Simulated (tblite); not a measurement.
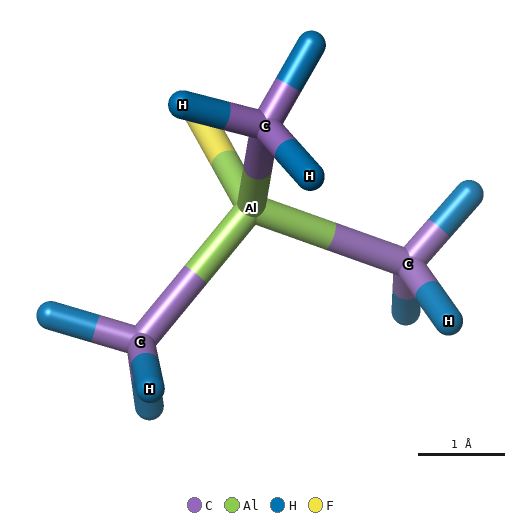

**Figure 1.** The structure as given in the input (stick view, seen at a tilt). Sticks mark near contacts.

Frequency calculation, with input and output: C₃H₉AlF (charge −1)

C₃H₉AlF, charge −1, computed with GFN2-xTB harmonic vibrations, gas phase (tblite 0.8.0).

Input file:
```
{"job": {"kind": "ir", "xc": "GFN2-xTB", "basis": "xTB"}, "charge": -1, "multiplicity": 1}
C     -1.359330     1.381797     0.075767
Al     0.038420     0.037056    -0.593833
C      1.867695     0.486530     0.215989
C     -0.495805    -1.872686    -0.069868
H     -1.318429     2.339092    -0.459265
H     -1.240666     1.633461     1.136167
H     -2.394041     1.031894    -0.029247
H      2.148027     1.541105     0.098939
H      2.691401    -0.085413    -0.229389
H      1.917234     0.286013     1.292686
H      0.198114    -2.633183    -0.450037
H     -1.484579    -2.163986    -0.446587
H     -0.536510    -2.029107     1.014572
F      0.136995     0.140266    -2.292505
```

The first line tells a small driver script what to run in tblite; the rest is the geometry in Å.

Machine: 1 CPU thread, shared host.

Run as:
```bash
OMP_NUM_THREADS=1 python <driver script> task.json out
```

Log:
```
mode    cm-1     km/mol
  1      42.8      0.09
  2      64.2      0.03
  3      75.7      0.01
  4     113.6      0.30
  5     114.1      0.32
  6     147.6      0.02
  7     178.1      5.58
  8     178.4      5.68
  9     454.9      0.48
 10     457.7      0.13
 11     480.5      4.04
 12     481.6      3.84
 13     500.1      2.39
 14     500.9      2.71
 15     566.1     18.53
 16     626.3    396.76
 17     627.3    393.12
 18     697.6    364.53
 19    1345.5      0.83
 20    1346.8      0.37
 21    1347.0      0.20
 22    1525.0      0.41
 23    1525.8      1.43
 24    1525.9      1.18
 25    1528.9     11.86
 26    1529.5     13.13
 27    1531.7     12.48
 28    2876.3      2.72
 29    2886.0     59.86
 30    2886.2     11.87
 31    2886.8    292.72
 32    2888.7    253.15
 33    2896.4    362.33
 34    2913.0     87.23
 35    2914.0     96.93
 36    2918.9     83.20
ZPE 272.628  H(298)-E 302.954  G(298)-E 182.525 kJ/mol  S 403.92 J/(mol K)
```

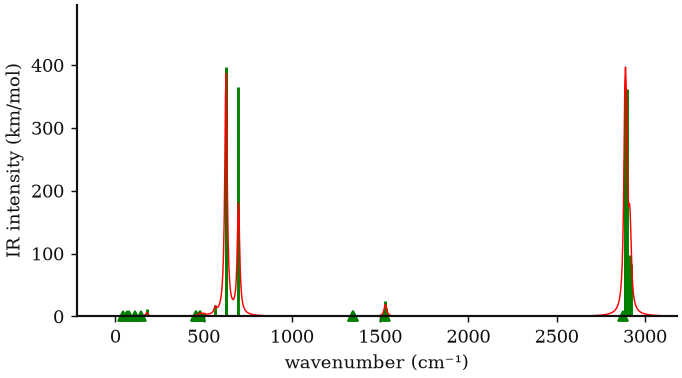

**Figure 2.** Harmonic infrared spectrum, unscaled: sticks (degenerate modes added up, dark ones marked on the axis) with a Lorentzian envelope of 16 cm⁻¹ full width, scaled to the tallest stick. 36 modes from 43 to 2919 cm⁻¹, none imaginary. The strongest line is at 626 cm⁻¹ (397 km/mol).

Key numbers:

| quantity | value |
| --- | --- |
| outcome | converged |
| total energy | −464.7633 eV |
| zero-point energy | 65.1590 kcal/mol |
| peak memory | 0.42 GiB |

Time and hardware: the GFN2-xTB harmonic vibrations run behind this (14 atoms in its input) took 0.41 s of wall time on one thread of Arm Neoverse V1. The machine was shared with other jobs, which can slow a run.
